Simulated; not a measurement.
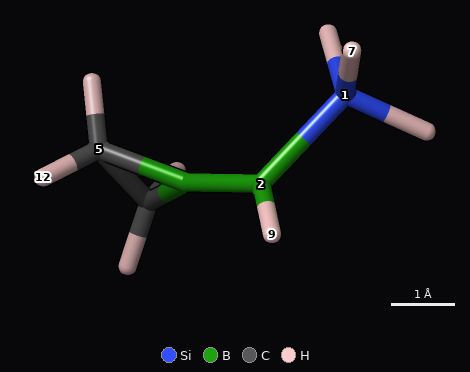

*The starting structure (stick view, seen at a tilt; atoms are numbered from 1 in the order of the input).*

Bond lengths as drawn: B–B 1.55 Å, B–C 1.58 Å, B–H 1.18 Å, B–Si 1.97 Å, C–C 1.52 Å, C–H 1.10 Å and H–Si 1.46 Å.

C₂H₈B₂Si: molecular dynamics (part 1 of 2)

System: C₂H₈B₂Si.
Method: UKS PBE-D4/STO-3G.

One setting was made poor on purpose. It belongs to a series of runs on one base structure; here: dynamics from the start. Figures and captions count atoms from 1; the log counts them from 0 in places.

### The input
```yaml
crystal:
  periodic: [false, false, false]
  atoms:
    - { symbol: Si, position_ang: [-2.260374, -0.124087, 0.702261] }
    - { symbol: B, position_ang: [-0.587866, 0.921279, 0.738422] }
    - { symbol: B, position_ang: [0.648587, 0.351286, -0.011156] }
    - { symbol: C, position_ang: [1.463724, 0.117858, -1.341191] }
    - { symbol: C, position_ang: [1.900325, -0.605599, -0.077917] }
    - { symbol: H, position_ang: [-2.162634, -1.385766, -0.016355] }
    - { symbol: H, position_ang: [-2.688734, -0.421853, 2.064185] }
    - { symbol: H, position_ang: [-3.315587, 0.664299, 0.075759] }
    - { symbol: H, position_ang: [-0.615983, 1.942325, 1.331244] }
    - { symbol: H, position_ang: [2.092945, 0.941839, -1.716352] }
    - { symbol: H, position_ang: [0.987159, -0.468856, -2.144099] }
    - { symbol: H, position_ang: [2.828345, -0.274771, 0.41737] }
    - { symbol: H, position_ang: [1.73069, -1.692754, -0.007372] }
magnetization:
  spin_polarized: true
basis:
  gaussian: { orbitals: STO-3G }
hamiltonian:
  xc: pbe
  dispersion: d4
md:
  timestep: 2.5
  n_steps: 40
  ensemble: nve
  temperature: 400.0
  initial_velocities: maxwell_boltzmann
  seed: 947259
```

Machine: 1 thread of Arm Neoverse V1, 24 GiB of memory available, shared host.

Command:
```bash
dft run input.yaml --threads 1 --pin off --max-ram 2048MiB --backend cpu --events-out ev --progress --plain --runs-dir out
```

### Output
```
Engine: dft, aarch64-unknown-linux-gnu
Functional definition: PBE
  parameter kappa = 0.804
  parameter beta = 0.06672455060314922
  exchange = pbe_x(kappa = kappa, mu = beta*pi^2/3)
  correlation = pbe_c(beta = beta)
530 factors; integrals over basis functions are off by at most 4.7e-5 eV
mean field evaluation 1: about -11288.2856 eV, gradient 1.1e1 eV
mean field evaluation 2: about -11288.3495 eV, gradient 9.8e0 eV
mean field evaluation 4: about -11289.0671 eV, gradient 7.5e-1 eV
mean field evaluation 8: about -11288.9174 eV, gradient 8.9e-3 eV
mean field -11288.91737228 eV, -414.8600615283 hartree, gradient 5.2e-5 eV, S^2 0.000000; 0 other end points of the search recorded, 0 dependent functions left out
the calculation of the forces begins
reference -11288.91739918 eV, -414.8600625169 hartree; 22, 22 occupied and 15, 15 virtual orbitals, 530 factors
md step     0: t =     0.00 fs  T =   400.0 K  F+E_penalty+E_count = -11289.16475046 eV  E_kin = 0.568744 eV  conserved = -11288.59600646 eV  (23 SCF iters)
these checks for a lower state are left out or cut short: starts, cluster_reference, orbital_swaps, neighbouring_geometries, increment
530 factors; integrals over basis functions are off by at most 4.6e-5 eV
mean field evaluation 16: about -11288.5093 eV, gradient 1.3e-1 eV
mean field -11288.50947182 eV, -414.8450714629 hartree, gradient 1.9e-5 eV, S^2 0.000000; 0 other end points of the search recorded, 0 dependent functions left out
[... from here on the field's lines of each further geometry are left out, up to the last ...]
md step     1: t =     2.50 fs  T =   265.2 K  F+E_penalty+E_count = -11288.75692815 eV  E_kin = 0.377061 eV  conserved = -11288.37986756 eV  (25 SCF iters, 7 dispersion substeps)
md step     2: t =     5.00 fs  T =   239.8 K  F+E_penalty+E_count = -11288.76192609 eV  E_kin = 0.340974 eV  conserved = -11288.42095169 eV  (25 SCF iters, 7 dispersion substeps)
md step     3: t =     7.50 fs  T =   157.5 K  F+E_penalty+E_count = -11288.58051656 eV  E_kin = 0.223875 eV  conserved = -11288.35664162 eV  (27 SCF iters, 7 dispersion substeps)
md step     4: t =    10.00 fs  T =   147.5 K  F+E_penalty+E_count = -11288.56151537 eV  E_kin = 0.209766 eV  conserved = -11288.35174930 eV  (27 SCF iters, 7 dispersion substeps)
md step     5: t =    12.50 fs  T =   236.0 K  F+E_penalty+E_count = -11288.80590081 eV  E_kin = 0.335600 eV  conserved = -11288.47030080 eV  (27 SCF iters, 7 dispersion substeps)
md step     6: t =    15.00 fs  T =   209.4 K  F+E_penalty+E_count = -11288.68821229 eV  E_kin = 0.297751 eV  conserved = -11288.39046126 eV  (25 SCF iters, 7 dispersion substeps)
md step     7: t =    17.50 fs  T =   274.2 K  F+E_penalty+E_count = -11288.89259006 eV  E_kin = 0.389869 eV  conserved = -11288.50272134 eV  (26 SCF iters, 7 dispersion substeps)
md step     8: t =    20.00 fs  T =   232.7 K  F+E_penalty+E_count = -11288.78107974 eV  E_kin = 0.330865 eV  conserved = -11288.45021518 eV  (25 SCF iters, 7 dispersion substeps)
md step     9: t =    22.50 fs  T =   190.6 K  F+E_penalty+E_count = -11288.71748225 eV  E_kin = 0.271034 eV  conserved = -11288.44644857 eV  (25 SCF iters, 7 dispersion substeps)
md step    10: t =    25.00 fs  T =   167.2 K  F+E_penalty+E_count = -11288.71522870 eV  E_kin = 0.237700 eV  conserved = -11288.47752824 eV  (25 SCF iters, 7 dispersion substeps)
md step    11: t =    27.50 fs  T =   135.6 K  F+E_penalty+E_count = -11288.61192185 eV  E_kin = 0.192793 eV  conserved = -11288.41912886 eV  (26 SCF iters, 7 dispersion substeps)
md step    12: t =    30.00 fs  T =   240.0 K  F+E_penalty+E_count = -11288.84150888 eV  E_kin = 0.341208 eV  conserved = -11288.50030050 eV  (26 SCF iters, 7 dispersion substeps)
md step    13: t =    32.50 fs  T =   199.7 K  F+E_penalty+E_count = -11288.68127585 eV  E_kin = 0.283916 eV  conserved = -11288.39735947 eV  (27 SCF iters, 7 dispersion substeps)
md step    14: t =    35.00 fs  T =   258.2 K  F+E_penalty+E_count = -11288.84530753 eV  E_kin = 0.367062 eV  conserved = -11288.47824545 eV  (26 SCF iters, 7 dispersion substeps)
md step    15: t =    37.50 fs  T =   186.0 K  F+E_penalty+E_count = -11288.64042870 eV  E_kin = 0.264448 eV  conserved = -11288.37598025 eV  (27 SCF iters, 7 dispersion substeps)
md step    16: t =    40.00 fs  T =   231.2 K  F+E_penalty+E_count = -11288.77402004 eV  E_kin = 0.328714 eV  conserved = -11288.44530646 eV  (26 SCF iters, 7 dispersion substeps)
md step    17: t =    42.50 fs  T =   206.7 K  F+E_penalty+E_count = -11288.71746355 eV  E_kin = 0.293930 eV  conserved = -11288.42353399 eV  (25 SCF iters, 7 dispersion substeps)
md step    18: t =    45.00 fs  T =   203.7 K  F+E_penalty+E_count = -11288.76230360 eV  E_kin = 0.289608 eV  conserved = -11288.47269529 eV  (26 SCF iters, 7 dispersion substeps)
md step    19: t =    47.50 fs  T =   241.9 K  F+E_penalty+E_count = -11288.88223316 eV  E_kin = 0.343925 eV  conserved = -11288.53830801 eV  (26 SCF iters, 7 dispersion substeps)
md step    20: t =    50.00 fs  T =   204.2 K  F+E_penalty+E_count = -11288.75878105 eV  E_kin = 0.290351 eV  conserved = -11288.46842987 eV  (26 SCF iters, 7 dispersion substeps)
md step    21: t =    52.50 fs  T =   249.9 K  F+E_penalty+E_count = -11288.87612410 eV  E_kin = 0.355300 eV  conserved = -11288.52082427 eV  (26 SCF iters, 7 dispersion substeps)
md step    22: t =    55.00 fs  T =   182.3 K  F+E_penalty+E_count = -11288.65479927 eV  E_kin = 0.259245 eV  conserved = -11288.39555470 eV  (25 SCF iters, 7 dispersion substeps)
md step    23: t =    57.50 fs  T =   215.7 K  F+E_penalty+E_count = -11288.76188174 eV  E_kin = 0.306660 eV  conserved = -11288.45522207 eV  (26 SCF iters, 7 dispersion substeps)
md step    24: t =    60.00 fs  T =   191.2 K  F+E_penalty+E_count = -11288.68289817 eV  E_kin = 0.271885 eV  conserved = -11288.41101315 eV  (26 SCF iters, 7 dispersion substeps)
md step    25: t =    62.50 fs  T =   173.7 K  F+E_penalty+E_count = -11288.72095154 eV  E_kin = 0.247036 eV  conserved = -11288.47391552 eV  (26 SCF iters, 7 dispersion substeps)
md step    26: t =    65.00 fs  T =   200.3 K  F+E_penalty+E_count = -11288.81980713 eV  E_kin = 0.284821 eV  conserved = -11288.53498576 eV  (26 SCF iters, 7 dispersion substeps)
md step    27: t =    67.50 fs  T =   174.3 K  F+E_penalty+E_count = -11288.71021578 eV  E_kin = 0.247841 eV  conserved = -11288.46237447 eV  (26 SCF iters, 7 dispersion substeps)
md step    28: t =    70.00 fs  T =   258.3 K  F+E_penalty+E_count = -11288.92633692 eV  E_kin = 0.367261 eV  conserved = -11288.55907565 eV  (26 SCF iters, 7 dispersion substeps)
md step    29: t =    72.50 fs  T =   200.2 K  F+E_penalty+E_count = -11288.70584638 eV  E_kin = 0.284680 eV  conserved = -11288.42116597 eV  (25 SCF iters, 7 dispersion substeps)
md step    30: t =    75.00 fs  T =   204.4 K  F+E_penalty+E_count = -11288.76442768 eV  E_kin = 0.290665 eV  conserved = -11288.47376245 eV  (26 SCF iters, 7 dispersion substeps)
md step    31: t =    77.50 fs  T =   155.0 K  F+E_penalty+E_count = -11288.63448516 eV  E_kin = 0.220451 eV  conserved = -11288.41403412 eV  (27 SCF iters, 7 dispersion substeps)
md step    32: t =    80.00 fs  T =   125.0 K  F+E_penalty+E_count = -11288.62377290 eV  E_kin = 0.177721 eV  conserved = -11288.44605178 eV  (27 SCF iters, 7 dispersion substeps)
md step    33: t =    82.50 fs  T =   171.1 K  F+E_penalty+E_count = -11288.75207161 eV  E_kin = 0.243282 eV  conserved = -11288.50878971 eV  (25 SCF iters, 7 dispersion substeps)
md step    34: t =    85.00 fs  T =   171.7 K  F+E_penalty+E_count = -11288.67529188 eV  E_kin = 0.244166 eV  conserved = -11288.43112593 eV  (25 SCF iters, 7 dispersion substeps)
md step    35: t =    87.50 fs  T =   281.6 K  F+E_penalty+E_count = -11288.93097843 eV  E_kin = 0.400342 eV  conserved = -11288.53063663 eV  (25 SCF iters, 7 dispersion substeps)
md step    36: t =    90.00 fs  T =   254.5 K  F+E_penalty+E_count = -11288.77056022 eV  E_kin = 0.361919 eV  conserved = -11288.40864108 eV  (25 SCF iters, 7 dispersion substeps)
md step    37: t =    92.50 fs  T =   277.2 K  F+E_penalty+E_count = -11288.90480258 eV  E_kin = 0.394145 eV  conserved = -11288.51065743 eV  (25 SCF iters, 7 dispersion substeps)
md step    38: t =    95.00 fs  T =   180.8 K  F+E_penalty+E_count = -11288.69016930 eV  E_kin = 0.257072 eV  conserved = -11288.43309707 eV  (26 SCF iters, 7 dispersion substeps)
md step    39: t =    97.50 fs  T =   126.9 K  F+E_penalty+E_count = -11288.64065689 eV  E_kin = 0.180493 eV  conserved = -11288.46016384 eV  (27 SCF iters, 7 dispersion substeps)
the calculation of the forces begins
reference -11288.43728480 eV, -414.8424186386 hartree; 22, 22 occupied and 15, 15 virtual orbitals, 530 factors
530 factors; integrals over basis functions are off by at most 4.9e-5 eV
mean field -11288.43725821 eV, -414.8424176618 hartree, gradient 1.5e-5 eV, S^2 0.000000; 1 other end points of the search recorded, 0 dependent functions left out
the calculation of the forces begins
reference -11288.43728480 eV, -414.8424186386 hartree; 22, 22 occupied and 15, 15 virtual orbitals, 530 factors
md step    40: t =   100.00 fs  T =   149.8 K  F+E_penalty+E_count = -11288.68997629 eV  E_kin = 0.213042 eV  conserved = -11288.47693476 eV  (25 SCF iters, 7 dispersion substeps)
```

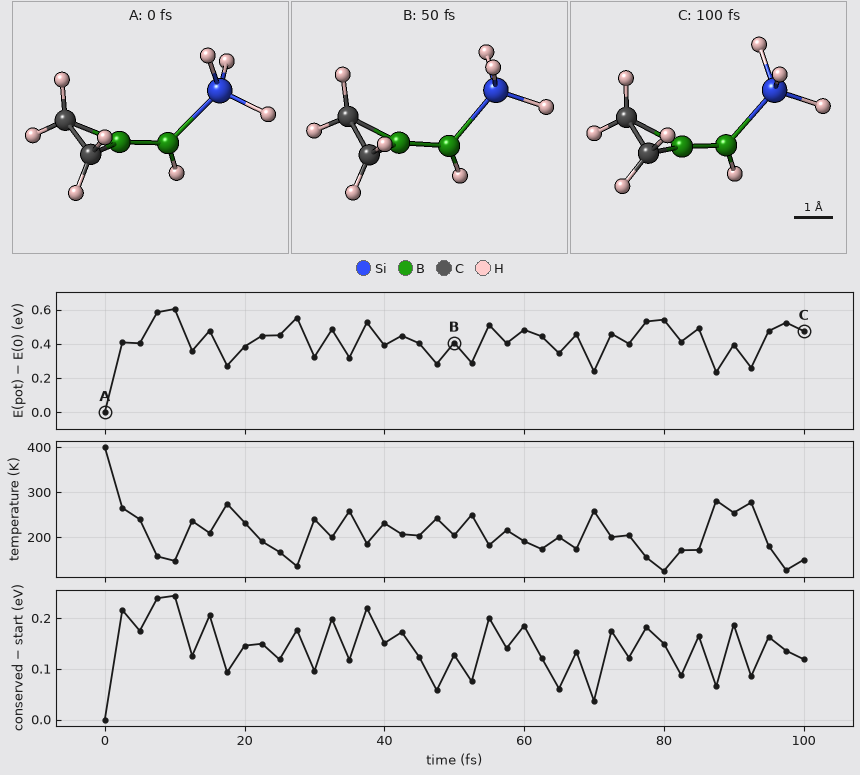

*Frames of the molecular dynamics (ball-and-stick, seen at a tilt) above the curves, on which the letters mark them.*

The trajectory kept here has 41 frames over 100 fs. The temperature starts at 400 K, ranges from 125 to 400 K and averages 198 K over the second half. The potential energy ends 0.475 eV above its first value. The conserved quantity stays within 0.24 eV. After an unweighted best fit of the last frame on the first, the root-mean-square displacement is 0.40 Å, and H8 has moved furthest (0.86 Å).

```
Total energy: -11288.69000287 eV, -414.8517058566 hartree
Atom 0 at    -2.196550    -0.138767     0.651702 Å, force     0.329540     0.404436    -0.384440 eV/Å
Atom 1 at    -0.559904     0.956827     0.812399 Å, force    -0.890401     1.310246     1.203623 eV/Å
Atom 2 at     0.647673     0.331516     0.171546 Å, force     1.987178     0.225667    -1.952673 eV/Å
Atom 3 at     1.338700     0.124310    -1.343580 Å, force     0.213213     1.538068     2.609680 eV/Å
Atom 4 at     1.862779    -0.596282    -0.140175 Å, force     0.938467    -1.710751     0.246740 eV/Å
Atom 5 at    -2.024972    -1.562307     0.607479 Å, force     0.281804    -0.520636     0.088039 eV/Å
Atom 6 at    -3.033138     0.171597     1.760808 Å, force    -0.701512     0.082030     0.569720 eV/Å
Atom 7 at    -2.880688     0.174720    -0.589840 Å, force    -0.131029     0.222030    -0.074186 eV/Å
Atom 8 at    -0.633934     2.036560     1.400269 Å, force    -0.023717    -1.178330    -0.804738 eV/Å
Atom 9 at     1.994714     0.936065    -1.677497 Å, force    -0.126696     0.273608    -0.212357 eV/Å
Atom 10 at     0.785172    -0.349237    -2.097323 Å, force    -1.312204    -1.129396    -1.681515 eV/Å
Atom 11 at     2.955099    -0.364699     0.062419 Å, force    -1.266474    -0.365511     0.509519 eV/Å
Atom 12 at     1.562739    -1.686309    -0.035614 Å, force     0.701831     0.848539    -0.117413 eV/Å
Dipole moment:     0.125678    -0.094964    -0.119611 e Å
```

### Trajectory as extended XYZ (Å, eV, eV/Å), 16 of the 41 frames kept, from step=0 to step=40
```
13
Properties=species:S:1:pos:R:3:forces:R:3 step=0 time_fs=0.0 energy=-11289.16475 temperature=400.0
Si   -2.2604   -0.1241    0.7023   -0.0019   0.0043   0.0129
B    -0.5879    0.9213    0.7384   -0.0056  -0.0015  -0.0074
B     0.6486    0.3513   -0.0112    0.0040  -0.0018  -0.0026
C     1.4637    0.1179   -1.3412   -0.0061  -0.0112  -0.0012
C     1.9003   -0.6056   -0.0779    0.0078   0.0098   0.0023
H    -2.1626   -1.3858   -0.0164   -0.0014   0.0088  -0.0008
H    -2.6887   -0.4219    2.0642    0.0032  -0.0009  -0.0040
H    -3.3156    0.6643    0.0758    0.0042  -0.0064  -0.0030
H    -0.6160    1.9423    1.3312   -0.0037  -0.0014   0.0032
H     2.0929    0.9418   -1.7164    0.0001   0.0020   0.0031
H     0.9872   -0.4689   -2.1441    0.0033   0.0026   0.0003
H     2.8283   -0.2748    0.4174   -0.0006  -0.0046  -0.0019
H     1.7307   -1.6928   -0.0074   -0.0034   0.0002  -0.0009
13
Properties=species:S:1:pos:R:3:forces:R:3 step=3 time_fs=7.5 energy=-11288.58052 temperature=157.5
Si   -2.2799   -0.1215    0.6974    1.0133  -1.7309   0.2727
B    -0.5293    0.9082    0.7746   -2.4951   1.4071   0.7600
B     0.6661    0.4187   -0.0287    0.6947  -1.0024   0.6341
C     1.4452    0.0767   -1.3203   -0.6084   0.7320  -3.9014
C     1.9142   -0.6080   -0.0845    0.5420   1.9001   0.0469
H    -2.1415   -1.4385   -0.0024   -0.0928   0.7683   0.4867
H    -2.7537   -0.4373    2.0846    0.1918   0.3671  -0.8662
H    -3.2958    0.5766   -0.0575   -0.1771   0.4173   0.0441
H    -0.8531    1.9290    1.3857    1.0515  -0.9246  -0.5947
H     2.0578    0.9618   -1.6803   -0.2947  -0.9107   0.2956
H     0.9448   -0.4450   -2.2618    0.9941   0.8435   2.2897
H     2.9174   -0.3322    0.2765   -0.1001   0.3223   0.2729
H     1.7628   -1.6436    0.0249   -0.7192  -2.1891   0.2596
```

The PBE-D4/STO-3G dynamics run behind this (13 atoms in its input) needed 2.4 min of wall time on one thread of Arm Neoverse V1. The machine was shared with other jobs. The program was a development build.
